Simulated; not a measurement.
Abstraction of F: C3H6F2 + GeH2(CH3) → C3H6F + GeH2(CH3)F

Species: C3H6F2 `CC(F)CF`, singlet; GeH2(CH3), doublet; C3H6F `C[CH]CF`, doublet; GeH2(CH3)F, singlet. A radical takes F: the energy is the difference in strength between the C–F bond broken and the Ge–F bond made.

Shapes, held fixed at every level: PBE0-D4/def2-TZVP. Flexible molecules stand in one conformer, not always the lowest. Programs: an electronic-structure code. The zero-point and thermal change to 298 K, harmonic and unscaled (PBE0-D4/def2-TZVP), is -6.2 kJ/mol.

| level | kind | ΔH(298 K) (kJ/mol) | less CCSD(T)/def2-TZVPP |
| --- | --- | --- | --- |
| r2SCAN-D4/def2-TZVPP | meta-GGA | -79.0 | -8.3 |
| B3LYP-D4/def2-TZVPP | global hybrid | -74.4 | -3.7 |
| BHLYP-D4/def2-TZVPP | global hybrid | -79.5 | -8.8 |
| r2SCAN0-D4/def2-TZVPP | global hybrid | -78.2 | -7.5 |
| CCSD(T)/def2-SVP | coupled cluster or CI | -60.2 | +10.5 |
| CCSD/def2-TZVPP | coupled cluster or CI | -73.5 | -2.8 |
| CCSD(T)/def2-TZVPP | coupled cluster or CI | -70.7 | 0.0 |

The highest level, CCSD(T)/def2-TZVPP, gives ΔH(298 K) = -70.7 kJ/mol; the levels span -79.5 to -60.2. The column of differences is taken from that level and isn't an error. No measured value is set beside it here. Open shells run unrestricted. Relativity is left out for Ge. Outer-core shells of Ge are correlated, in sets that cover them unevenly.

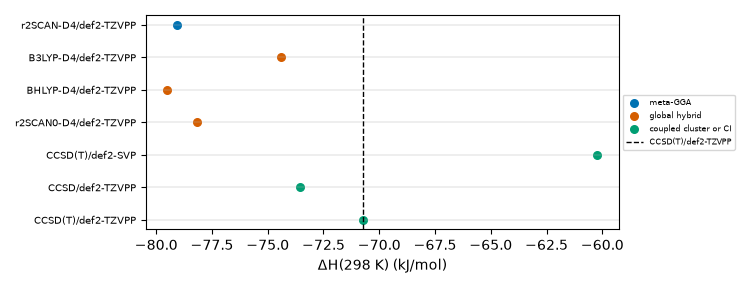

The values of the table, level by level.

Cost: 28 timed runs behind this (inputs of 7 to 11 atoms) took 1.8 s to 1.8 min of wall time each (median 3.6 s), on 2 to 4 threads (processor not recorded). Among them: BHLYP-D4/def2-TZVPP single point (4 runs), 1.8 to 2.6 s each; r2SCAN0-D4/def2-TZVPP single point (4 runs), 2.3 to 5.5 s each; CCSD(T)/def2-SVP single point (4 runs), 2.8 to 3.8 s each; CCSD(T)/def2-TZVPP single point (4 runs), 52 s to 1.8 min each. This isn't a like-for-like benchmark. The program was a development build.
